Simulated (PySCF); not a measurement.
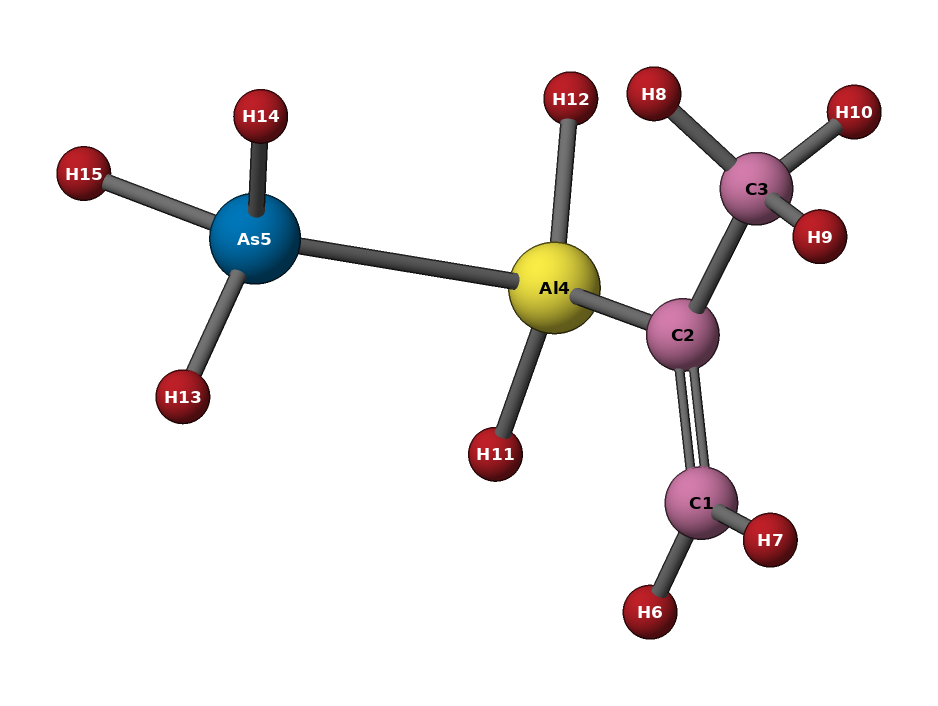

The questions are on IAO charges. The computed structure is the end point of a PBE0-D3(BJ)/def2-SVP optimisation. No frequency run is at hand to confirm it as a minimum. Properties computed with PBE0/pcSseg-1 in acetonitrile (IEF-PCM) (PySCF 2.14.0).

List the IAO charges.

```json
{"atom": "C1", "value (e)": "−0.32"}
{"atom": "C2", "value (e)": "−0.30"}
{"atom": "C3", "value (e)": "−0.41"}
{"atom": "Al4", "value (e)": "0.47"}
{"atom": "As5", "value (e)": "0.29"}
{"atom": "H6", "value (e)": "0.13"}
{"atom": "H7", "value (e)": "0.13"}
{"atom": "H8", "value (e)": "0.14"}
{"atom": "H9", "value (e)": "0.13"}
{"atom": "H10", "value (e)": "0.15"}
{"atom": "H11", "value (e)": "−0.23"}
{"atom": "H12", "value (e)": "−0.23"}
{"atom": "H13", "value (e)": "0.02"}
{"atom": "H14", "value (e)": "0.02"}
{"atom": "H15", "value (e)": "0.02"}
```

Run time: the PBE0/pcSseg-1 NMR shielding run behind this (15 atoms in its input) took 20 s on one thread of Intel Xeon Platinum 8488C, with a peak memory of 0.93 GiB. The host was shared with other jobs, which can slow a run.
